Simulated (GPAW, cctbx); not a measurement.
# Spherical atoms fitted to a bonded crystal: CaS

CaS, cubic, space group Fm3̄m (No. 225), with a = 5.718 Å. X-ray intensities were simulated from a PBE density from GPAW (a 450 eV cutoff and 6 × 6 × 6 k-points), with known thermal motion and noise (60,000 counts for the strongest reflection, and 0.5 % on top), and then refined in cctbx with spherical atoms, as is usual. The goodness of fit tells how far the misfit exceeds the noise, for three ranges of the data; d is the spacing of the reflecting planes.

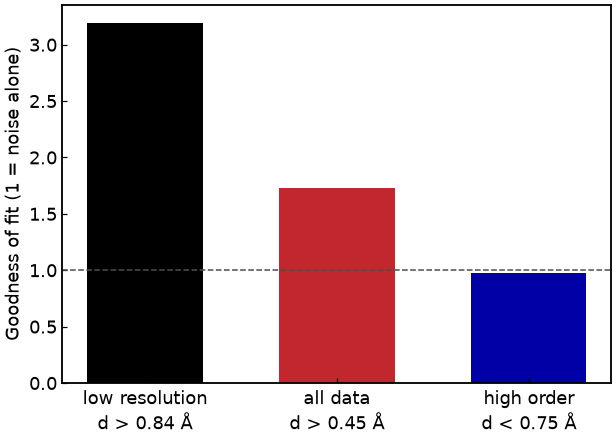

With the low-resolution data alone the goodness of fit is 3.2, with the high-order data 1.0. The shared and shifted outer electrons show at low angles; at high angles the cores do nearly all of the scattering, and they stay spherical. In all three fits the displacement parameters stay within 5 % or three standard uncertainties of the true ones.

Run times and hardware (CaS), on shared hosts:

| program | run | level | atoms | k-mesh | cutoff | hardware | runs | wall time |
| --- | --- | --- | --- | --- | --- | --- | --- | --- |
| GPAW | SCF and density | PBE | 2 | 6×6×6 | 450 eV | 4 MPI ranks of Arm Neoverse V1 | 1 | 4.6 s |
| cctbx | simulated reflections | – | – | – | – | 1 thread of Arm Neoverse V1 | 1 | 0.3 s |
| cctbx | refinement | – | – | – | – | 1 thread of Arm Neoverse V1 | 3 | 0.39 to 0.45 s each |

Each time is that of one step. Some steps read the files of earlier runs, which need not all be listed here.
